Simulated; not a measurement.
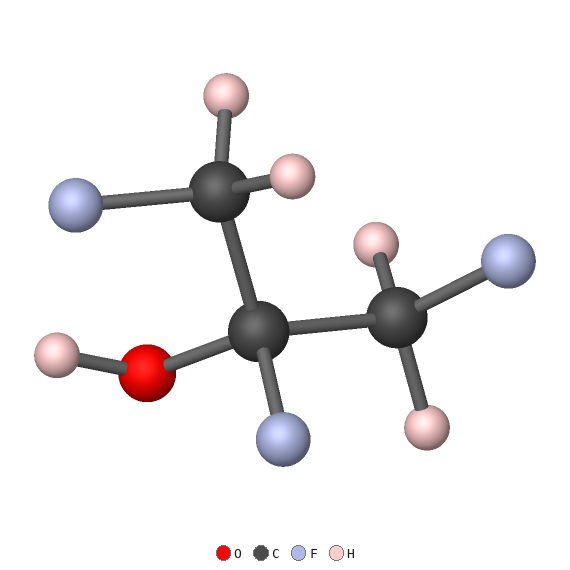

Simulated data, not a measurement (program: the program).

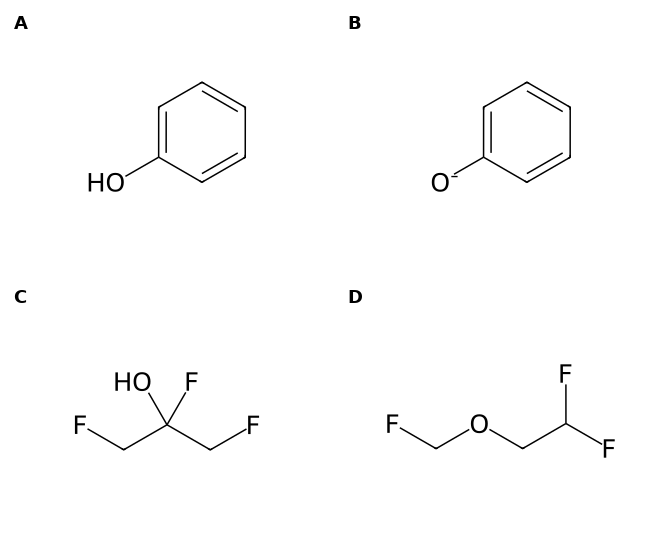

> Which structural formula matches the 3D model?

C, `OC(F)(CF)CF`.

Time and hardware: 4 timed runs behind this needed 9.5 to 27 s of wall time each, on 2 to 4 threads of various AMD EPYC, Arm Neoverse and Intel Xeon processors, plus one NVIDIA H100 GPU for one of the runs. Shared hosts and GPUs; development build.
